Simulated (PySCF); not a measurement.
C4H10OSi2

Input

```
{"job": {"kind": "nmr", "xc": "PBE0", "basis": "pcSseg-1"}, "charge": 0, "multiplicity": 1}
C     -2.595195     2.165693     0.285638
C     -2.219707     1.028735     0.391592
Si    -1.598236    -0.712536     0.581304
O     -2.395960    -1.736252    -0.405495
C      0.213668    -0.814607     0.029432
C      1.082862     0.275308     0.656586
Si     2.894890     0.180103     0.092721
H     -2.926405     3.160266     0.188485
H     -1.793181    -1.086142     1.988351
H     -3.344525    -1.821137    -0.382835
H      0.619531    -1.793533     0.290948
H      0.272271    -0.741326    -1.058006
H      0.665238     1.251955     0.402192
H      1.027059     0.198177     1.744704
H      3.484891    -1.085532     0.539137
H      2.954630     0.246234    -1.369830
H      3.651171     1.296623     0.664628
```

Command:

```sh
OMP_NUM_THREADS=1 python probes_run.py task.json out
```

Geometry: GFN2-xTB.

Theory: PBE0/pcSseg-1, SCF density, gas phase, non-relativistic in PySCF 2.14.0.

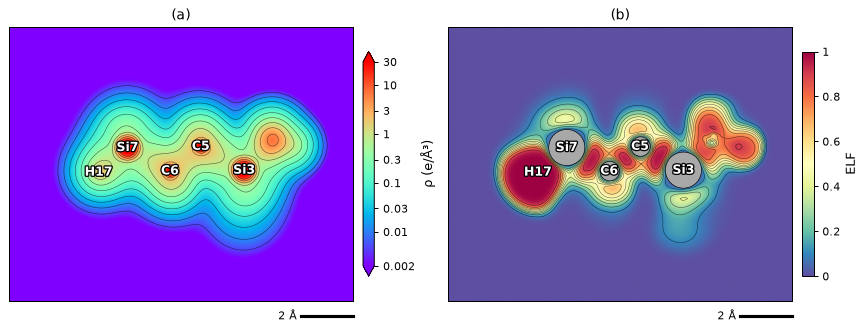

Figure 1. (a) total electron density; (b) ELF on the plane of atoms C5, C6 and Si7. Grey discs cover the atomic cores in the ELF map.

Q: What does the map show?

A:
- The plane passes through Si, C and H nuclei.
- C–Si (1.90 Å): ρ at the midpoint is about 0.92 e/Å³; the ELF peaks at about 0.95 between the atoms: a covalent bond.
- Si–H (1.46 Å): ρ at the midpoint is about 0.8 e/Å³; the ELF climbs to about 1 towards the hydrogen, as it does in any bond to H.
- The ELF also peaks beside O4, away from the bonds: lone-pair regions.

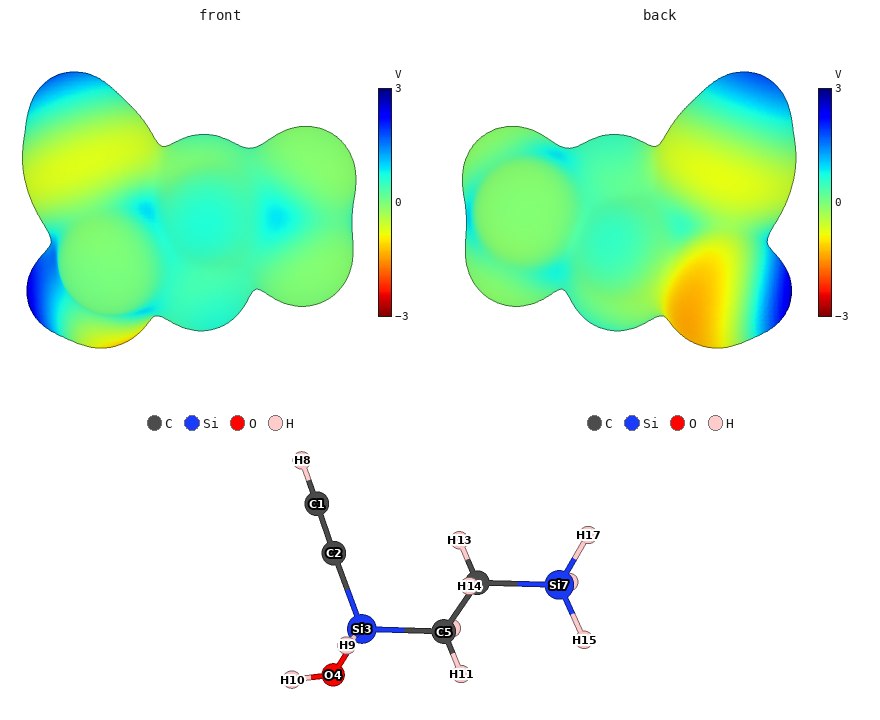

Figure 2. The molecular electrostatic potential painted on the density surface at 0.002 e/bohr³, seen from the front and from behind; the colour scale runs from red (negative) to blue (positive). The bare structure is drawn below in the same view.

Q: Describe the electrostatic potential map.

A: The most negative region (about −1.4 V) lies over O4, the most positive (about +2.5 V) over H10. O4 is a likely acceptor of a hydrogen bond.

The PBE0/pcSseg-1 NMR shielding run behind this (17 atoms in its input) took 63 s of wall time on one thread of Arm Neoverse N1, with a peak memory of 0.82 GiB. The host was shared with other jobs, which can slow a run.
